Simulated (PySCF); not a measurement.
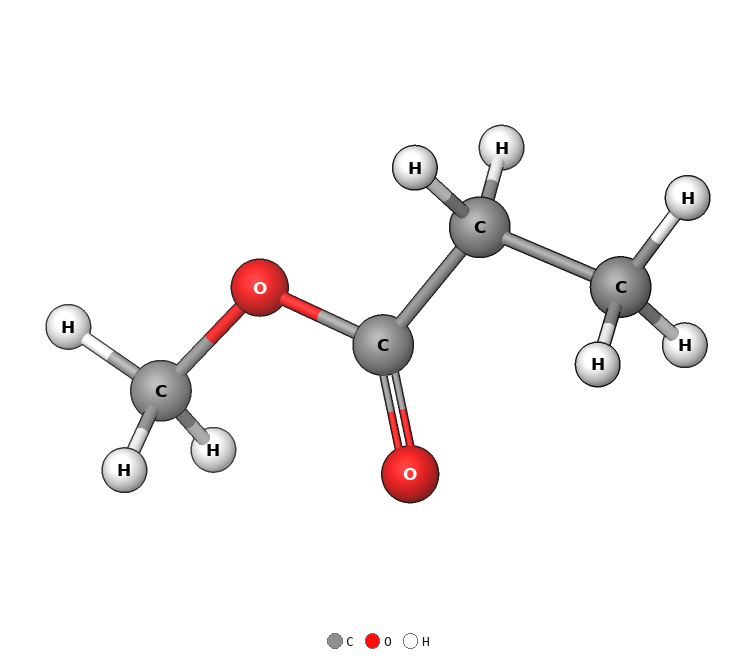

Ball-and-stick drawing of a structure. Multiple sticks mark multiple bonds (one Kekulé form).

The computed structure is the end point of a PBE0-D3(BJ)/def2-TZVP optimisation. No frequency run is at hand to confirm it as a minimum.

Which formula does it have?

C4H8O2, 14 atoms: 4 carbon, 8 hydrogen and 2 oxygen.

Give the symmetry (Schoenflies symbol).

Cs.

Write the SMILES.

CCC(=O)OC

Name some functional groups or characteristic bonds that it holds.

Among them: ester.

Describe its rings.

It has no ring.

The parts below concern this one geometry. Atoms keep their numbers from picture to picture.

**Charges**

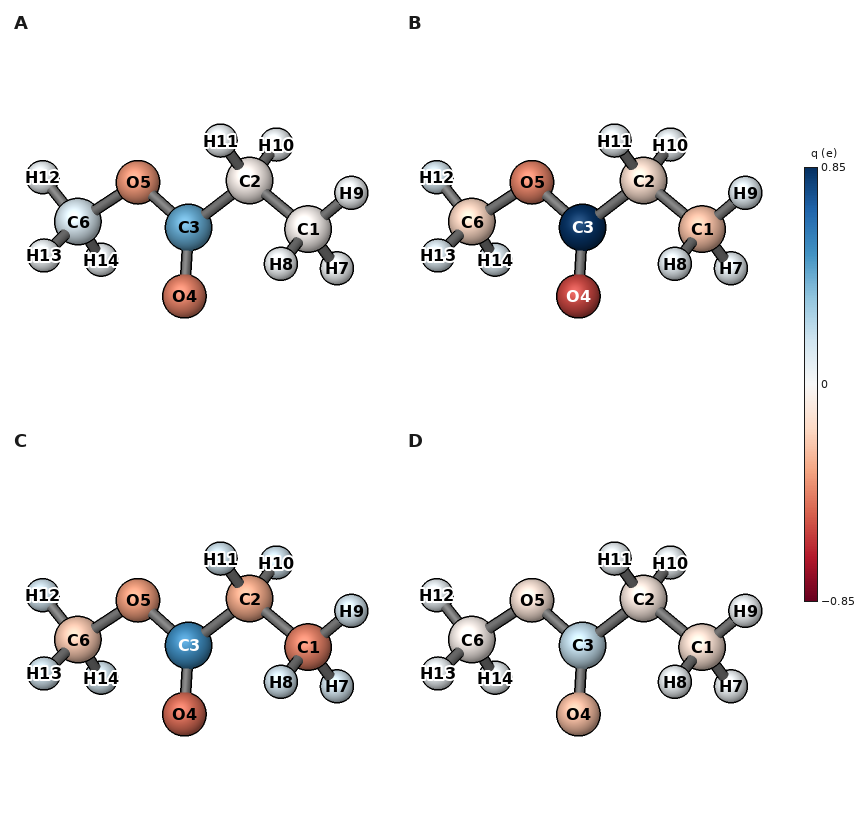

Atomic charges of one calculation by 4 schemes, on one colour scale. No frequency run is at hand to confirm it as a minimum. Computed with PBE0/pcSseg-2 (PySCF 2.14.0).

The schemes are ESP-fitted, Hirshfeld, IAO, Mulliken. Which panel shows which?

A Mulliken, B ESP-fitted, C IAO, D Hirshfeld.

List the charges (e), one line for each set of equivalent atoms.

```csv
atom,Mulliken,ESP-fitted,IAO,Hirshfeld
C1,−0.03,−0.25,−0.43,−0.13
C2,−0.04,−0.14,−0.32,−0.08
C3,0.44,0.84,0.54,0.21
O4,−0.43,−0.57,−0.48,−0.25
O5,−0.38,−0.42,−0.35,−0.11
C6,0.14,−0.17,−0.22,−0.05
"H7, H8",0.03,0.07,0.16,0.05
H9,0.03,0.09,0.15,0.05
"H10, H11",0.04,0.06,0.17,0.06
H12,0.05,0.14,0.16,0.06
"H13, H14",0.04,0.11,0.16,0.05
```

**Excitation**

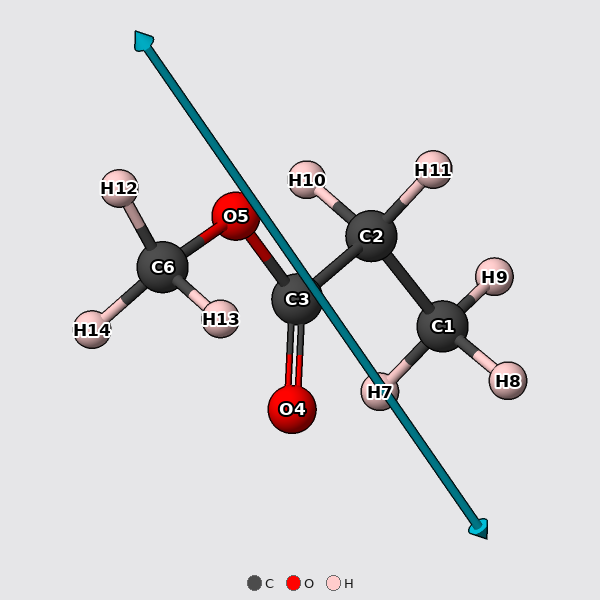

The double arrow shows the direction of the transition dipole to excited singlet state 6 (its length means nothing). No frequency run is at hand to confirm it as a minimum. Properties computed with TDDFT ωB97X-D/aug-cc-pVTZ, vertical, gas phase, core orbitals frozen in the response (PySCF 2.14.0).

How is the transition polarised?

Nearly parallel to the C3–O5 bond.

Where does the transition lie, and how strong is it?

8.19 eV (151 nm), oscillator strength 0.048, of mixed character, with the largest part HOMO → LUMO+3 (weight 0.46); transition dipole 1.25 D.

**Quadrupole coupling**

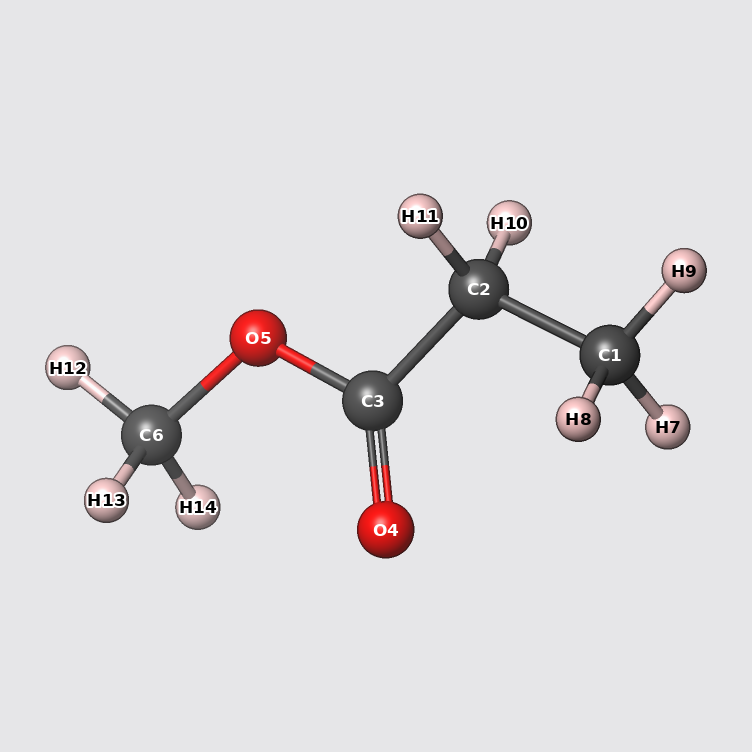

No frequency run is at hand to confirm it as a minimum. Electric field gradients from the ground-state density, PBE0/pcSseg-2 (PySCF 2.14.0), non-relativistic apart from any core potentials.

Give the largest field-gradient component, the quadrupole coupling constant and the asymmetry for 17O at O4 (Q = −25.6 mb), 17O at O5 (Q = −25.6 mb).

```csv
atom,V_zz (a.u.),e²qQ/h (MHz),η
O4,−1.597,9.60,0.24
O5,1.669,−10.04,0.42
```

**NMR shielding**

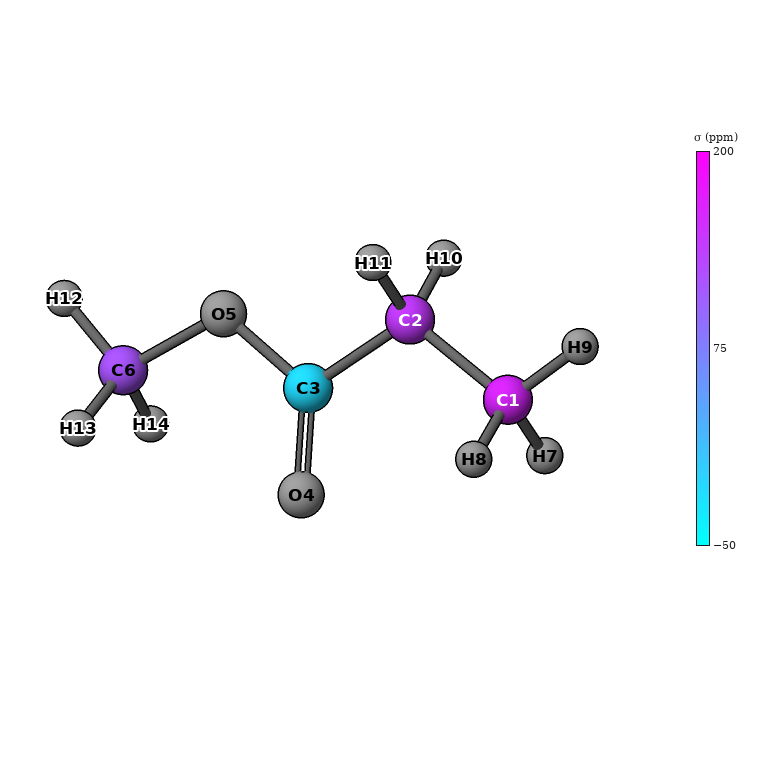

Atoms are coloured by their isotropic NMR shieldings (C only, the others grey). No frequency run is at hand to confirm it as a minimum. Properties computed with GIAO WP04/pcSseg-2 NMR shielding, non-relativistic, IEF-PCM chloroform (PySCF 2.14.0).

List the isotropic NMR shieldings of the C atoms.

```json
{"atom": "C1", "σ (ppm)": "162.4"}
{"atom": "C2", "σ (ppm)": "141.7"}
{"atom": "C3", "σ (ppm)": "−15.6"}
{"atom": "C6", "σ (ppm)": "116.9"}
```

Mulliken values depend strongly on the basis set and can even reverse the polarity of a bond.

Wall times with 14 atoms in the input: PBE0/pcSseg-2 NMR shielding, 38 s; WP04/pcSseg-2 NMR shielding, 38 s; PBE0-D3(BJ)/def2-TZVP geometry optimisation, 2.5 min; TDDFT wB97X-D/aug-cc-pVTZ, 4.6 min. They ran on 2 threads of AMD EPYC 7R43. Each time covers all that its run computed. The hosts were shared with other jobs, which can slow a run.
